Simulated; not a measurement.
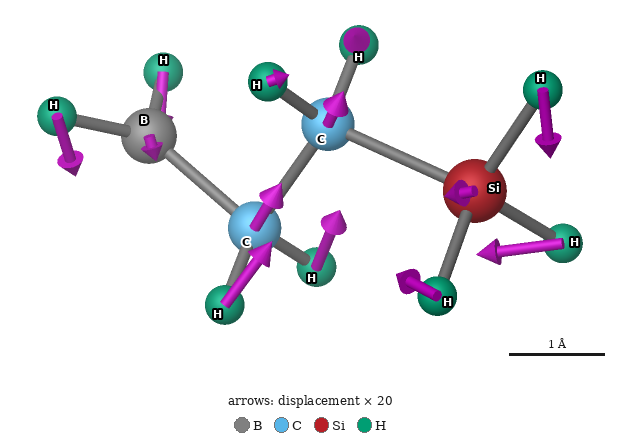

This is a relaxation of C₂H₉BSi. The starting structure is drawn; purple arrows show the displacements, 20 times their true length. The two geometries are superimposed by the best rigid fit.

A ball-and-stick model, seen at a tilt.

The start comes from PBE-D4/def2-SVP.

Computed with RKS PBE0-D4/def2-TZVP.

Input file:
```yaml
crystal:
  periodic: [false, false, false]
  atoms:
    - {symbol: B, position_ang: [-0.869382, 1.878447, -0.458744]}
    - {symbol: C, position_ang: [-0.854723, 0.332035, -0.614184]}
    - {symbol: C, position_ang: [0.396442, 0.134917, 0.309400]}
    - {symbol: Si, position_ang: [0.868900, -1.699500, 0.482451]}
    - {symbol: H, position_ang: [-0.187447, 2.577878, -1.188204]}
    - {symbol: H, position_ang: [-1.446159, 2.397248, 0.481946]}
    - {symbol: H, position_ang: [-0.636011, -0.055542, -1.628585]}
    - {symbol: H, position_ang: [-1.722409, -0.209697, -0.189089]}
    - {symbol: H, position_ang: [1.286984, 0.673275, -0.084924]}
    - {symbol: H, position_ang: [0.216735, 0.530396, 1.334063]}
    - {symbol: H, position_ang: [1.197539, -2.264818, -0.873121]}
    - {symbol: H, position_ang: [-0.292389, -2.464899, 1.057536]}
    - {symbol: H, position_ang: [2.062520, -1.864341, 1.386357]}
basis:
  gaussian: {orbitals: def2-TZVP}
hamiltonian: {xc: pbe0, dispersion: d4}
relax: {f_tol: 0.005, max_steps: 150}
```

Run as
```bash
dft run in.yaml --threads 4 --pin off --events-out ev --progress --plain --max-ram 10444MiB
```

> Atoms of which element are displaced furthest, and by how much?

Hydrogen: up to 0.048 Å, against 0.032 Å for carbon.

> What did the optimiser do to the structure, and how much energy did it gain?

The largest move after the best rigid fit is that of H11, 0.048 Å. By element the largest moves are H 0.048 Å, C 0.032 Å, Si 0.021 Å, B 0.015 Å. Among the contacts that change: C3–Si4 1.902 → 1.878 Å, B1–H5 1.219 → 1.198 Å, Si4–H11 1.505 → 1.487 Å, C3–H10 1.113 → 1.096 Å. The energy falls by 4.42 kJ/mol in 5 accepted moves (6 points after the start). Largest force component: 0.5 eV/Å at the start, 0.0023 eV/Å at the end. The line search rejected the trial step at point 4 of the run, counted from 0. Cost: 23 s on 4 threads of Arm Neoverse V2 (shared host).
